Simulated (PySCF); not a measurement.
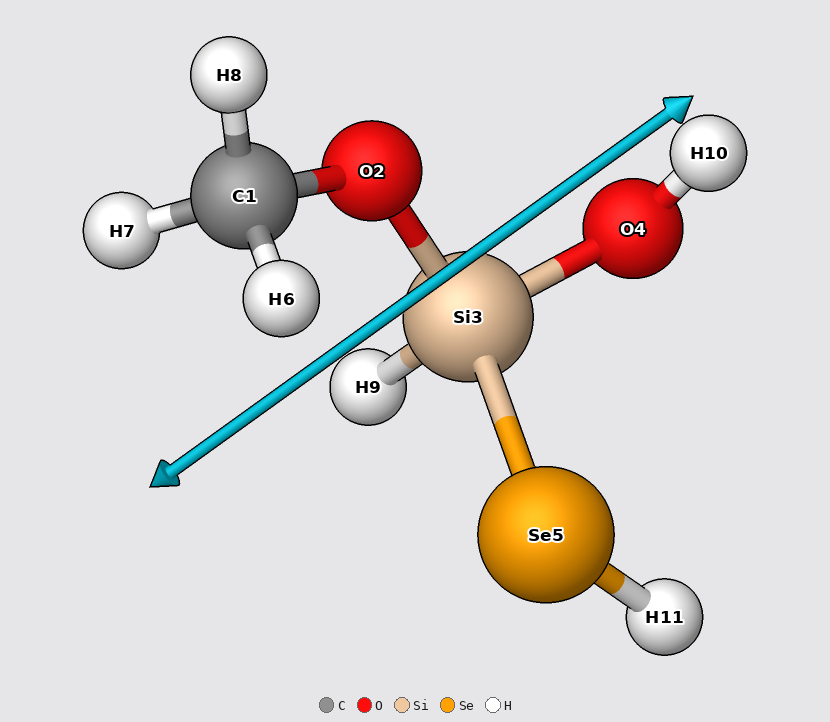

The double arrow shows the direction of the transition dipole to excited singlet state 2 (its length means nothing). Computed geometry: GFN2-xTB optimisation. No frequency run is at hand to confirm it as a minimum. Level of theory: TDDFT PBE0/def2-SVPD, vertical, gas phase, core orbitals frozen in the response (PySCF 2.14.0).

### Give its energy, strength and character.

6.12 eV (202 nm), oscillator strength 0.061, of mixed character, with the largest part HOMO → LUMO+1 (weight 0.48); transition dipole 1.62 D.

The geometry is semi-empirical. Around Se, Si such bond lengths and angles can be off by a tenth of an ångström or more and by several degrees, and values that hang on the shape move with them.

Cost: the TDDFT PBE0/def2-SVPD run behind this (11 atoms in its input) took 19 s of wall time on one thread of Arm Neoverse V1, with a peak memory of 0.72 GiB. The host was shared, so the time is rough.
